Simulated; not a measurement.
# States layer by layer in Y/Pd(100)

The density of states of Y/Pd(100), projected onto the atoms of each layer (PBEsol, 6 × 6 k-points in the plane). Symbols along the top name the layers, the dashed line is the Fermi level. The brightest or darkest 1 % of values share one colour.

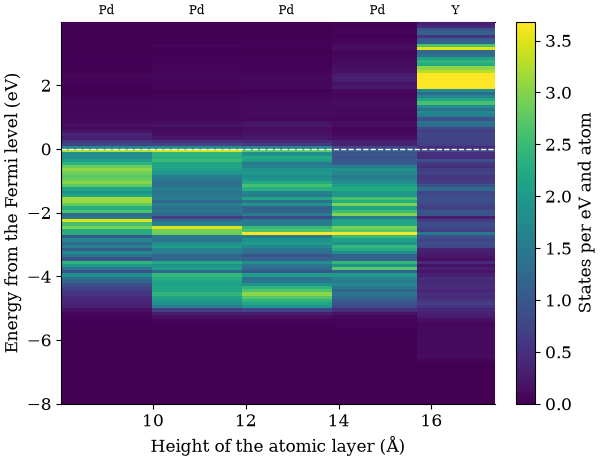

Within 1 eV of the Fermi level the Pd layer at 9.0 Å has the most states, 1.50 per eV and atom, and several layers, among them the Y one at 16.5 Å, the fewest, 0.74. There is one Y atom to 30.3 Å² of surface. Y sits on the upper face alone, in hollows; whether it would rather sit elsewhere isn't told here. The lower face is bare.

Unless a measurement is named, the values are calculated.

Run time: 7.7 min on 4 threads of Arm Neoverse V1, shared host (relaxation of atoms and DOS, PBEsol, YPd16, 17 atoms, k-mesh 6×6×1, cutoff 420 eV).
